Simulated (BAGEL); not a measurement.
# SiNH4 (SMILES [NH][SiH3]) at FCI/STO-3G (density fitting with qzvpp-jkfit)

What is the energy change on altering one bond length of SiNH4 at FCI/STO-3G (density fitting with qzvpp-jkfit)? 

The calculation is run with BAGEL 1.2.2.

1 further run of the same task is left out (it didn't finish).

## 1. Starting point

The species is SiNH4 (6 atoms), meant as a doublet with charge 0. As SMILES, `[NH][SiH3]`. Geometry: relaxed at PBE0-D4/def2-TZVP.

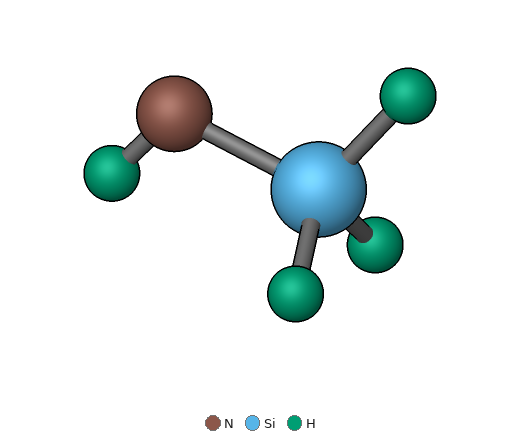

Viewed from a chosen angle; nitrogen brown, silicon blue, hydrogen teal.

## 2. The energy at FCI/STO-3G (density fitting with qzvpp-jkfit)

The input, fci.json:

```json
{ "bagel": [

{
  "title": "molecule",
  "basis": "sto-3g",
  "df_basis": "qzvpp-jkfit",
  "angstrom": true,
  "geometry": [
    { "atom": "N", "xyz": [       0.592100,      -0.835200,       0.909500 ] },
    { "atom": "Si", "xyz": [      -0.203700,       0.347600,      -0.110000 ] },
    { "atom": "H", "xyz": [       0.922800,      -1.640700,       0.372700 ] },
    { "atom": "H", "xyz": [      -1.310600,      -0.282300,      -0.885500 ] },
    { "atom": "H", "xyz": [       0.789500,       0.911800,      -1.068900 ] },
    { "atom": "H", "xyz": [      -0.748100,       1.434800,       0.736200 ] }
  ]
},

{ "title": "hf", "charge": 1 },

{ "title": "fci", "nstate": 1, "ncore": 6, "nspin": 1 }

]}
```

Started as:

```bash
$ BAGEL_NUM_THREADS=1 BAGEL fci.json > fci.out
```

Standard output:

```text
* using 1 threads per process

  ===============================================================
  ===============================================================

  *** Geometry ***

  { "atom" : "N", "xyz" : [      1.118907,     -1.578299,      1.718706 ] },
  { "atom" : "Si", "xyz" : [     -0.384937,      0.656869,     -0.207870 ] },
  { "atom" : "H", "xyz" : [      1.743839,     -3.100474,      0.704301 ] },
  { "atom" : "H", "xyz" : [     -2.476675,     -0.533470,     -1.673352 ] },
  { "atom" : "H", "xyz" : [      1.491939,      1.723052,     -2.019928 ] },
  { "atom" : "H", "xyz" : [     -1.413704,      2.711379,      1.391216 ] },

  Number of auxiliary basis functions:      277

  Since a DF basis is specified, we compute 2- and 3-index integrals:
    o Being stored without compression. Storage requirement is 0.001 GB

  Number of basis functions:       18
  Number of electrons      :       25

    * METHOD: MOLECULE                             0.04

  *** RHF ***

  === Nuclear Repulsion ===
    56.6744251135

      * DIIS with orbital gradients will be used.

  === RHF iteration (sto-3g) ===
      0       -341.25387023          0.01794185           0.00
      1       -341.29614276          0.00578280           0.00
      2       -341.30077224          0.00236348           0.00
      3       -341.30210226          0.00068758           0.00
      4       -341.30221761          0.00011698           0.00
      5       -341.30222065          0.00001314           0.00
      6       -341.30222069          0.00000295           0.00
      7       -341.30222069          0.00000112           0.00
      8       -341.30222069          0.00000086           0.00
      9       -341.30222070          0.00000071           0.00
     10       -341.30222070          0.00000026           0.00
     11       -341.30222070          0.00000006           0.00
     12       -341.30222070          0.00000002           0.00
     13       -341.30222070          0.00000000           0.00
    * SCF iteration converged.

    * Permanent dipole moment:
           (   -0.476317,     0.947091,     0.238944) a.u.

    * METHOD: HF                                   0.07

  ---------------------------
        FCI calculation
  ---------------------------

  Performs exactly the same way as Knowles & Handy 1984 CPL

  o alpha-beta strings
      length:          1716
  o size of the space
      determinant space:  731808
      spin-adapted space: 339768

  o single displacement lists (alpha)
      length:         33264
  o single displacement lists (beta)
      length:         38808

     guess   0:   closed 111111......         open ......1.....

  === FCI iteration ===

      0  0      -341.54253198     5.68e-04      1.13
      1  0      -341.69638067     2.77e-04      1.14
      2  0      -341.72204590     1.25e-04      1.13
      3  0      -341.72648958     4.89e-05      1.13
      4  0      -341.72707958     1.94e-05      1.13
      5  0      -341.72718252     7.96e-06      1.13
      6  0      -341.72720064     4.19e-06      1.13
      7  0      -341.72720503     2.30e-06      1.12
      8  0      -341.72720637     1.15e-06      1.13
      9  0      -341.72720674     6.31e-07      1.14
     10  0      -341.72720685     3.45e-07      1.15
     11  0      -341.72720688     1.76e-07      1.16
     12  0      -341.72720689     8.52e-08      1.14
     13  0      -341.72720689     4.07e-08      1.14
     14  0      -341.72720689     2.23e-08      1.13
     15  0      -341.72720689     1.81e-08      1.12
     16  0      -341.72720689     1.83e-08      1.10
     17  0      -341.72720689     1.46e-08      1.11
     18  0      -341.72720689     8.83e-09      1.12
     19  0      -341.72720689     4.82e-09      1.13
    ** throwing out 1 trial vectors **
     20  0      -341.72720689     2.32e-09      1.12
    ** throwing out 1 trial vectors **
     21  0      -341.72720689     1.04e-09      1.13
    ** throwing out 1 trial vectors **
     22  0      -341.72720689     4.77e-10      1.12
    ** throwing out 1 trial vectors **
     23  0      -341.72720689     2.33e-10      1.12
    ** throwing out 1 trial vectors **
     24  0      -341.72720689     1.10e-10      1.12
    ** throwing out 1 trial vectors **
     25  0 *    -341.72720689     5.66e-11      1.02

     * ci vector, state   0, <S^2> = 0.7500
       222222a.....    -0.9181969501
       222a22ab....    -0.1484282912
       222b22aa....     0.1305467499
       2222a22.....    -0.1039943623
       a22222ab....    -0.0792155317
       2a2222a....b    -0.0631290891
       22a222a....b     0.0590374022
       2a2222a.b...     0.0513091943

    * METHOD: FCI                                 29.60

  ===============================================================
```

Run time: 30 s. Hardware: 1 thread of Arm Neoverse V2, shared host; peak memory 1.2 GiB.

## 3. The distorted shape, same level

The input, input.json:

```json
{ "bagel" : [

{
  "title" : "molecule",
  "basis" : "sto-3g",
  "df_basis" : "qzvpp-jkfit",
  "angstrom" : true,
  "geometry" : [
    { "atom" : "N", "xyz" : [       0.195261,       0.131397,       1.553658 ] },
    { "atom" : "Si", "xyz" : [      -0.600539,       1.314197,       0.534158 ] },
    { "atom" : "H", "xyz" : [       0.922800,      -1.640700,       0.372700 ] },
    { "atom" : "H", "xyz" : [      -1.707439,       0.684297,      -0.241342 ] },
    { "atom" : "H", "xyz" : [       0.392661,       1.878397,      -0.424742 ] },
    { "atom" : "H", "xyz" : [      -1.144939,       2.401397,       1.380358 ] }
  ]
},

{
  "title" : "hf",
  "charge" : 1
},

{
  "title" : "fci",
  "nstate" : 1,
  "charge" : 0,
  "ncore" : 6,
  "nspin" : 1
}

]}
```

Started as:

```bash
$ BAGEL_NUM_THREADS=1 BAGEL input.json > input.out
```

Standard output:

```text
* using 1 threads per process

  ===============================================================
  ===============================================================

  *** Geometry ***

  { "atom" : "N", "xyz" : [      0.368990,      0.248304,      2.935988 ] },
  { "atom" : "Si", "xyz" : [     -1.134854,      2.483472,      1.009412 ] },
  { "atom" : "H", "xyz" : [      1.743839,     -3.100474,      0.704301 ] },
  { "atom" : "H", "xyz" : [     -3.226592,      1.293134,     -0.456070 ] },
  { "atom" : "H", "xyz" : [      0.742022,      3.549656,     -0.802646 ] },
  { "atom" : "H", "xyz" : [     -2.163621,      4.537983,      2.608499 ] },

  Number of auxiliary basis functions:      277

  Since a DF basis is specified, we compute 2- and 3-index integrals:
    o Being stored without compression. Storage requirement is 0.001 GB

  Number of basis functions:       18
  Number of electrons      :       25

    * METHOD: MOLECULE                             0.04

  *** RHF ***

  === Nuclear Repulsion ===
    53.6474045956

      * DIIS with orbital gradients will be used.

  === RHF iteration (sto-3g) ===
      0       -340.94764634          0.03010138           0.00
      1       -341.00691323          0.02249605           0.00
      2       -341.05402787          0.00334183           0.00
      3       -341.05626391          0.00117050           0.00
      4       -341.05659703          0.00036001           0.00
      5       -341.05664911          0.00016415           0.00
      6       -341.05666314          0.00004315           0.00
      7       -341.05666401          0.00001133           0.00
      8       -341.05666404          0.00000785           0.00
      9       -341.05666406          0.00000696           0.00
     10       -341.05666410          0.00000592           0.00
     11       -341.05666418          0.00000288           0.00
     12       -341.05666419          0.00000147           0.00
     13       -341.05666420          0.00000098           0.00
     14       -341.05666420          0.00000053           0.00
     15       -341.05666420          0.00000021           0.00
     16       -341.05666420          0.00000009           0.00
     17       -341.05666420          0.00000005           0.00
     18       -341.05666420          0.00000004           0.00
     19       -341.05666420          0.00000003           0.00
     20       -341.05666420          0.00000003           0.00
     21       -341.05666420          0.00000002           0.00
     22       -341.05666420          0.00000001           0.00
     23       -341.05666420          0.00000000           0.00
    * SCF iteration converged.

    * Permanent dipole moment:
           (   -1.043543,     2.165692,     0.579338) a.u.

    * METHOD: HF                                   0.10

  ---------------------------
        FCI calculation
  ---------------------------

  Performs exactly the same way as Knowles & Handy 1984 CPL

  o alpha-beta strings
      length:          1716
  o size of the space
      determinant space:  731808
      spin-adapted space: 339768

  o single displacement lists (alpha)
      length:         33264
  o single displacement lists (beta)
      length:         38808

     guess   0:   closed 111111......         open ......1.....

  === FCI iteration ===

      0  0      -341.31755774     4.67e-04      1.16
      1  0      -341.46035659     2.46e-04      1.14
      2  0      -341.48662553     1.29e-04      1.13
      3  0      -341.49305600     6.57e-05      1.14
      4  0      -341.49490832     4.65e-05      1.13
      5  0      -341.49640855     5.61e-05      1.12
      6  0      -341.49902077     8.48e-05      1.12
      7  0      -341.50374835     9.94e-05      1.11
      8  0      -341.50802432     7.96e-05      1.12
      9  0      -341.51106108     7.09e-05      1.12
     10  0      -341.51472534     9.61e-05      1.12
     11  0      -341.52969094     2.45e-04      1.14
     12  0      -341.56923540     2.53e-04      1.14
     13  0      -341.59084843     1.48e-04      1.14
     14  0      -341.59703290     7.41e-05      1.14
     15  0      -341.59850166     3.77e-05      1.14
     16  0      -341.59896008     2.38e-05      1.14
     17  0      -341.59920086     1.99e-05      1.14
     18  0      -341.59936883     1.69e-05      1.15
     19  0      -341.59948744     1.26e-05      1.15
    ** throwing out 1 trial vectors **
     20  0      -341.59953820     7.64e-06      1.14
    ** throwing out 1 trial vectors **
     21  0      -341.59955402     3.68e-06      1.14
    ** throwing out 1 trial vectors **
     22  0      -341.59955781     1.93e-06      1.13
    ** throwing out 1 trial vectors **
     23  0      -341.59955911     1.29e-06      1.13
    ** throwing out 1 trial vectors **
     24  0      -341.59955976     9.85e-07      1.13
    ** throwing out 1 trial vectors **
     25  0      -341.59956009     6.47e-07      1.14
    ** throwing out 1 trial vectors **
     26  0      -341.59956022     3.93e-07      1.14
    ** throwing out 1 trial vectors **
     27  0      -341.59956027     2.31e-07      1.16
    ** throwing out 1 trial vectors **
     28  0      -341.59956029     1.27e-07      1.16
    ** throwing out 1 trial vectors **
     29  0      -341.59956030     7.45e-08      1.15
    ** throwing out 1 trial vectors **
     30  0      -341.59956030     4.82e-08      1.14
    ** throwing out 1 trial vectors **
     31  0      -341.59956030     3.18e-08      1.13
    ** throwing out 1 trial vectors **
     32  0      -341.59956030     2.08e-08      1.13
    ** throwing out 1 trial vectors **
     33  0      -341.59956030     1.35e-08      1.13
    ** throwing out 1 trial vectors **
     34  0      -341.59956030     8.06e-09      1.16
    ** throwing out 1 trial vectors **
     35  0      -341.59956030     4.43e-09      1.15
    ** throwing out 1 trial vectors **
     36  0      -341.59956030     2.49e-09      1.15
    ** throwing out 1 trial vectors **
     37  0      -341.59956030     1.49e-09      1.13
    ** throwing out 1 trial vectors **
     38  0      -341.59956030     9.20e-10      1.14
    ** throwing out 1 trial vectors **
     39  0      -341.59956030     5.69e-10      1.13
    ** throwing out 1 trial vectors **
     40  0      -341.59956030     3.41e-10      1.13
    ** throwing out 1 trial vectors **
     41  0      -341.59956030     2.12e-10      1.14
    ** throwing out 1 trial vectors **
     42  0      -341.59956030     1.37e-10      1.11
    ** throwing out 1 trial vectors **
     43  0 *    -341.59956030     8.31e-11      1.03

     * ci vector, state   0, <S^2> = 0.7500
       222222.a....    -0.6128960825
       22222aba....     0.3688311480
       22a222ba....     0.2891875943
       22222.2a....     0.2706873964
       22222aab....     0.2602932531
       22a222ab....     0.1600552518
       22a22b2a....     0.1545185186
       22b222aa....     0.1291323426
       22b22a2a....     0.1233852312
       222b2a2a....     0.1218029384
       222a22ba....     0.1114300118
       22222baa....     0.1085378949
       222a2b2a....     0.1071522072
       222a22ab....     0.0946430258
       222a22.ab...    -0.0731850100
       22ab222a....     0.0721134772
       22.2222a....     0.0648066444
       222b22.aa...     0.0572896029
       22ba222a....     0.0518092457
       222.222a....     0.0504753237

    * METHOD: FCI                                 50.28

  ===============================================================
```

Run time: 51 s. Hardware: 1 thread of Arm Neoverse V2, shared host; peak memory 1.2 GiB.

## 4. Summary of results

Level: FCI/STO-3G (density fitting with qzvpp-jkfit), 6 core orbitals frozen.

| quantity | value |
| --- | --- |
| first shape: total energy | -341.72721 Eh |
| distorted shape: total energy | -341.59956 Eh |
| energy change with the N1–H3 bond stretched from 1.023 to 2.250 Å | 3.473 eV |

In words: With the N1–H3 bond stretched from 1.023 to 2.250 Å the energy rises by 3.47 eV (335 kJ/mol). The first shape isn't relaxed at this level, so the change isn't measured from a minimum. The minimal basis adds a large error of its own.
